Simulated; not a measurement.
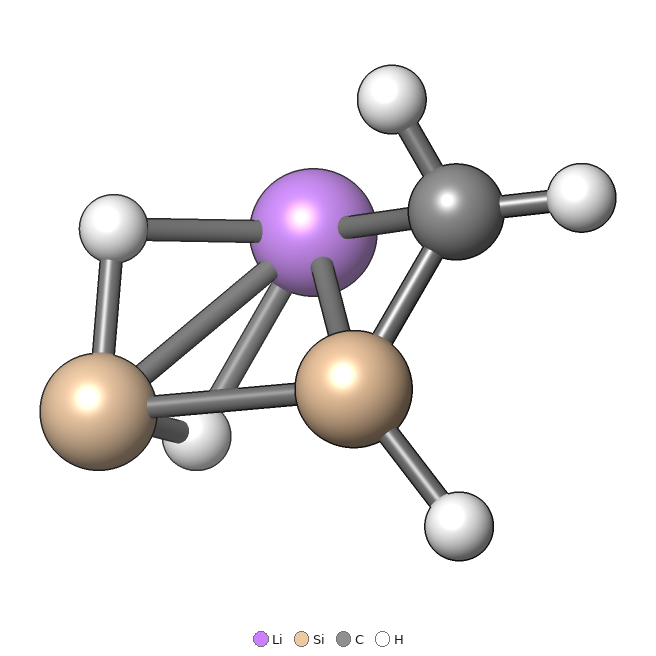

The picture shows a molecular structure as a ball-and-stick model.

The computed structure is the end point of a PBE-D4/def2-SVP optimisation. No frequency run is at hand to confirm it as a minimum.

Count the atoms of each element.

CH₅LiSi₂, 9 atoms: 1 carbon, 5 hydrogen, 1 lithium and 2 silicon.

How many sets of symmetry-equivalent atoms are there?

9: 1 Li, 1 Si, 1 C, 1 Si, 1 H, 1 H, 1 H, 1 H, 1 H.

Which point group does it belong to?

C1.

Count the bonded pairs by element.

3 Si–H, 2 Li–Si, 2 Li–H, 2 C–H, 1 C–Si, 1 C–Li, 1 Si–Si. Sticks follow a distance rule.

Run time: the calculation behind this (9 atoms in its input) needed 54 s on 2 threads of Arm Neoverse V2. The host was shared with other jobs. The program was a development build.
